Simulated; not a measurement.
## Run report: HfB, single-point calculation

- system: HfB (Fm-3m, 2 atoms in the cell)
- method: DFT PBEsol, scalar-relativistic, plane waves, PAW, no spin polarisation

It belongs to a series of runs on one base structure; here: volume 13.944 Å³/atom.

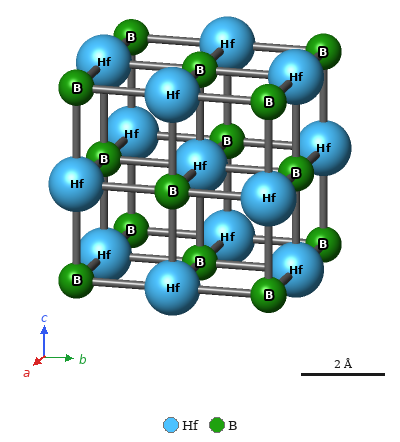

*The structure (ball-and-stick view of the cell 4 times as large as that of the calculation, set on its symmetry axes, seen slightly off an axis).*

Near neighbours in the crystal (not all of them lie inside the picture): Hf has 6 B at 2.41 Å; B has 6 Hf at 2.41 Å.

Input file:
```yaml
crystal:
  lattice:
    - [0.0, 2.406902794, 2.406902794]
    - [2.406902794, 0.0, 2.406902794]
    - [2.406902794, 2.406902794, 0.0]
  atoms:
    - { symbol: Hf, position: [0.5, 0.5, 0.5] }
    - { symbol: B, position: [0.0, 0.0, 0.0] }
basis:
  ecutwfc: 420
  ecutrho_ratio: 4
kpoints:
  mp_grid: { grid: [12, 12, 12] }
hamiltonian:
  xc: pbesol
scf:
  occupations: { method: gaussian, width: 0.05 }
output:
  forces: true
  stress: true
  eigenvalues: true
```

Run on 8 threads of Intel Xeon @ 2.50GHz (Skylake/Cascade Lake), 189 GiB of memory available, shared host.

Launched with:
```bash
dft run input.yaml --threads 8 --pin off --max-ram 15360MiB --backend cpu --events-out ev --progress --plain --runs-dir out
```

Output:
```
Engine: dft, x86_64-unknown-linux-gnu
Pseudopotentials: kind: paw
Pseudopotential: Hf, paw, valence charge 26, recommended cutoff 420 eV (normal), Hf.paw
Pseudopotential: B, paw, valence charge 3, recommended cutoff 420 eV (normal), B.paw
Functional definition: PBEsol
  exchange = pbesol_x
  correlation = pbesol_c
Crystal: 2 atoms, lattice volume = 27.887 Å³
Basis set: ecut = 420 eV, 537 PW (Γ), exchange–correlation on 48×48×48 points (8 copies of the dense FFT grid, shifted against one another)
Bands: 19, of which v1, the nominal top of the filled ones, is band 15 counted from 1 (14 counted from 0)
Symmetry: 48 space group operations
Space group: Fm-3m (ITA 225), of the structure as read, at distance tolerance 3.0e-5 Å
k-points: 72 of 1728
Non-local potential: Hf, projectors of the file, l = 0: 3, l = 1: 2, l = 2: 2, l = 3: 3
Non-local potential: B, projectors of the file, l = 0: 2, l = 1: 2, l = 2: 1
PAW form: soft (Blöchl's): semilocal exchange-correlation on the pseudo side does not see the compensation charge
PAW frozen core: Hf, regenerated for the run's functional, and the local potential with it (the file was generated under x = pbe(κ = 0.804, μ = 0.2195149727645171), c = pbe(β = 0.06672455060314922))
PAW frozen core: B, regenerated for the run's functional, and the local potential with it (the file was generated under x = pbe(κ = 0.804, μ = 0.2195149727645171), c = pbe(β = 0.06672455060314922))
PAW one-centre angular grid: Hf, 590 points (default); XC on 64 Gauss nodes
PAW one-centre angular grid: B, 110 points (default); XC on 64 Gauss nodes
Initial density: superposition of atomic densities (neutral atoms: chi_scale 0, normalization atom), corrected by the library's trained network
Initial wavefunctions: pseudopotential atomic-orbital guess
Functional: x = pbesol(κ = 0.804, μ = 0.12345679012345678), c = pbesol(β = 0.046)
SCF iter   1: F=—  HF=-15751.567705 eV  |F-HF|=—  |Δ(HF+E_count)|=         —  Δρ=5.25e-3  dr2=1.07e-2  ethr=1.77e-3  ⟨swp⟩=4.2  Hψ=5387  notcnv=0
preconditioner: auto → Kerker (q_TF=auto, 2.746 Å⁻¹)  [metal: Δε(μ)=0.016 eV  Ē_g=17.748 eV  σ=0.050 eV  W_gap=0.18  n_scr=14 (ndim 8)  ℏωp=36.5 eV  f_vac=0.000  D(μ)=0.78/eV (n_scr^D=0)]
SCF iter   2: F=—  HF=-15751.565284 eV  |F-HF|=—  |Δ(HF+E_count)|=   2.42e-3  Δρ=2.87e-3  dr2=3.19e-3  ethr=3.68e-5  ⟨swp⟩=1.5  Hψ=2000  notcnv=0  defer=3
SCF iter   3: F=—  HF=-15751.564339 eV  |F-HF|=—  |Δ(HF+E_count)|=   9.45e-4  Δρ=5.64e-4  dr2=1.02e-4  ethr=1.10e-5  ⟨swp⟩=2.0  Hψ=1565  notcnv=0  defer=7
SCF iter   4: F=—  HF=-15751.564311 eV  |F-HF|=—  |Δ(HF+E_count)|=   2.82e-5  Δρ=2.97e-4  dr2=2.02e-5  ethr=3.52e-7  ⟨swp⟩=2.0  Hψ=2357  notcnv=0  defer=5
SCF iter   5: F=—  HF=-15751.564294 eV  |F-HF|=—  |Δ(HF+E_count)|=   1.70e-5  Δρ=1.26e-4  dr2=3.65e-6  ethr=6.96e-8  ⟨swp⟩=2.0  Hψ=1835  notcnv=0  defer=5
SCF iter   6: F=—  HF=-15751.564293 eV  |F-HF|=—  |Δ(HF+E_count)|=   9.88e-7  Δρ=3.49e-5  dr2=2.91e-7  ethr=1.26e-8  ⟨swp⟩=2.0  Hψ=1840  notcnv=0  defer=5
SCF iter   7: F=-15751.564293 eV  HF=-15751.564293 eV  |F-HF|=9.68e-9  |Δ(HF+E_count)|=   5.23e-8  Δρ=6.14e-6  dr2=9.39e-9  ethr=3.45e-10  ⟨swp⟩=5.2  Hψ=4900  notcnv=0
SCF 1 converged in 7 iterations: F = -15751.564293 eV  dr2 = 9.39e-9
  greatest PAW one-centre occupation: 0.998 electrons in one spin orbital (limit 2), on the Hf atom at site 0 (counted from 0), in its partial waves of l = 3
```

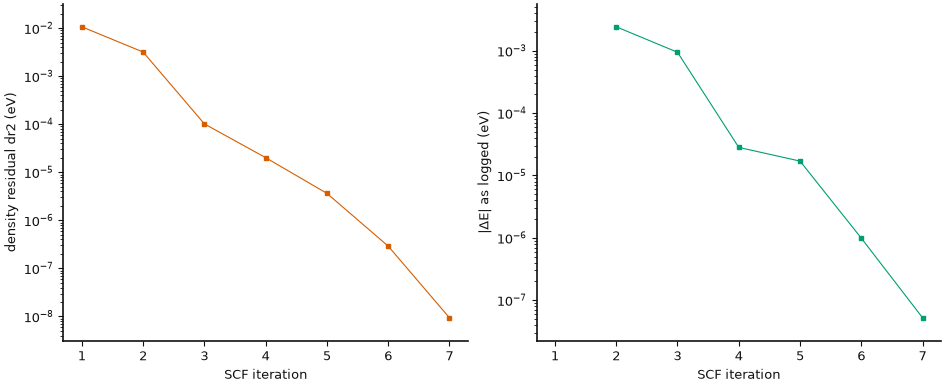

*Convergence of the self-consistent field: density residual dr2 and size of the energy change against the SCF iteration.*

The residual falls at every step.

```
SCF converged after 7 iterations
Free energy (F): -15751.564293 eV
Harris-Foulkes:  -15751.564293 eV  (|F-HF|=9.68e-9)
Internal energy: -15751.563342 eV  (E = F + TS)
E sigma→0 (E₀):  -15751.563818 eV
Entropy (-TS):   -0.000951 eV (-0.475 meV/atom)
Fermi energy:    17.115612 eV
--- Per-component energies (eV) ---
  E_band       = 35.486316
  E_kinetic    = 469.900027
  E_local      = -5345.038158  (includes V_loc(G=0)·N_el)
  E_nonlocal   = -1225.572550
  E_hartree    = 2511.706407
  E_xc         = -329.361121
  E_vxc        = -303.697351  (∫ρ·V_xc dr)
  E_paw        = -6882.884285  (= ΣΔE_a)
  E_vpaw       = 1416.478312  (= ΣTr[D̂ρ^β])
  E_aug_tail   = -0.000004  (compensation charges beyond the density's cutoff)
  E_ewald      = -4951.579461
  E_core_change = 1.265803  (= ΣΔE_core)
  E_smearing   = -0.000951  (= −TS)
  E_closure    = 0.000000  (closes the sum)
  Σ components = -15751.564293   (vs F -15751.564293, Δ=0.00e0)
--- Forces (eV/Å), atoms counted from 1 ---
  atom   1  Hf     0.00000000    -0.00000000     0.00000000
  atom   2  B     -0.00000000     0.00000000     0.00000000
  max |Σ_I F_I| component: 1.07e-28 eV/Å
--- Stress (GPa, compression-positive) ---
       -2.883539      -0.000000      -0.000000
       -0.000000      -2.883539      -0.000000
       -0.000000       0.000000      -2.883539
  P = ⅓ Tr σ = -2.8835 GPa (-28.835 kbar)
--- Band table (eV; the first three rows and the last of 72) ---
  k-point 0: bands = ["-43.3160", "-11.8396", "-11.8396", "-11.8396", "6.6750", "6.6871", "6.6871", "6.6871", "6.7419", "6.7419", "6.7419", "7.9338", "19.0887", "19.0887", "19.0887", "20.7793", "20.7793", "20.7793", "20.8000"]
  k-point 1: bands = ["-43.3143", "-11.8721", "-11.8431", "-11.8431", "6.6769", "6.6859", "6.6899", "6.6899", "6.7391", "6.7391", "6.7420", "8.1071", "18.4911", "18.9186", "18.9186", "19.7784", "19.7784", "21.0564", "22.3170"]
  k-point 2: bands = ["-43.3098", "-11.9600", "-11.8528", "-11.8528", "6.6795", "6.6856", "6.6974", "6.6974", "6.7316", "6.7316", "6.7424", "8.6074", "17.3456", "18.0094", "18.0094", "19.9911", "19.9911", "21.4066", "24.0244"]
  k-point 71: bands = ["-43.2829", "-12.1363", "-12.1363", "-12.0095", "6.7018", "6.7033", "6.7033", "6.7154", "6.7177", "6.7239", "6.7239", "11.6158", "15.7141", "15.7141", "15.8553", "21.9994", "21.9994", "23.8385", "23.9163"]
```

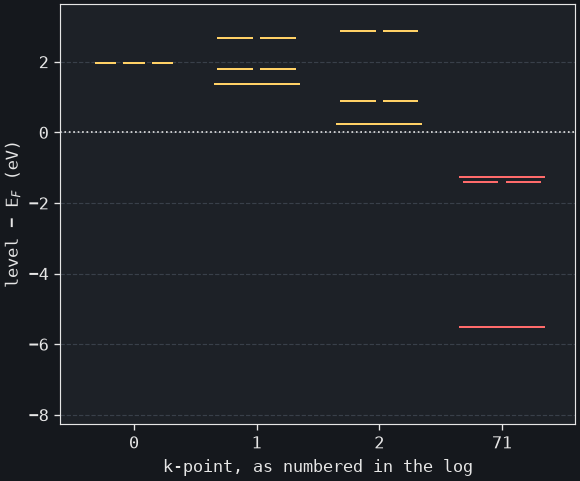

*Kohn–Sham levels near the Fermi level (dotted) at the few k-points that the log prints; levels within 0.02 eV of each other stand side by side.*

The system is metallic on the full mesh.

Summary:

- outcome: converged
- space group (tolerance 0.01 Å): Fm-3m (225)
- electrons treated: 29
- free energy: −15751.5643 eV
- Fermi energy: 17.116 eV
- gap on the k-point mesh: none (metallic)
- pressure: −2.88 GPa
- largest force (length of the vector): under 0.001 eV/Å
- wall time: 1.4 s (CPU time 5.2 s)
- peak memory: 0.38 GiB

Notes:

Spin–orbit coupling is left out, which matters for Hf.
